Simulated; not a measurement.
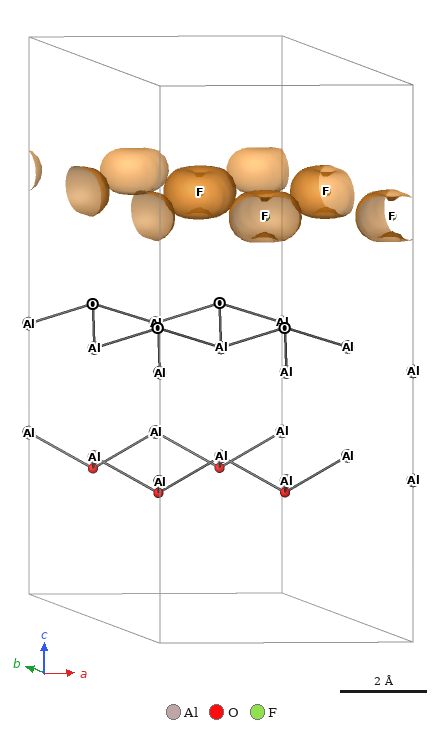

*Al2O2F (slab). Isosurfaces of the spin density at +0.08 (orange) and −0.08 e/Å³ (purple), seen at an oblique angle. Sticks mark near contacts.*

A point of a scan over the structure, not its minimum; not relaxed (largest force 1.4 eV/Å); PAW files of the earlier set (soft_1); spin-polarised.

Method: DFT PBE+D3(BJ), scalar-relativistic, plane waves, PAW.

Core electrons are frozen (PAW), and the valence fields are smoothed inside the atomic spheres.

```
CELL_PARAMETERS angstrom
2.95131 0.00000 0.00000
-1.47566 2.55591 0.00000
0.00000 0.00000 20.94063
ATOMIC_POSITIONS crystal
Al 0.00000 0.00000 0.34736
Al 0.00000 0.00000 0.22285
O 0.33333 0.66667 0.37920
O 0.33333 0.66667 0.19102
F 0.88889 0.11111 0.52198
```

### Which atoms carry the moments, and with what signs?

The spin density sits on F: +0.9 μB in one cell of 5 atoms: a single local moment. The cell of the calculation (5 atoms) carries 0.9 μB of net spin moment. Only one sign reaches the isovalue.

The PBE+D3(BJ) single point behind this (5 atoms in its input) took 47 s (wall time) on one thread of Arm Neoverse V2, with a peak memory of 0.4 GiB. The command was `dft run input.yaml --threads 1 --pin off --max-ram 3072MiB --backend cpu --events-out ev --progress --plain --runs-dir out`. The host was shared, and the program was a development build.
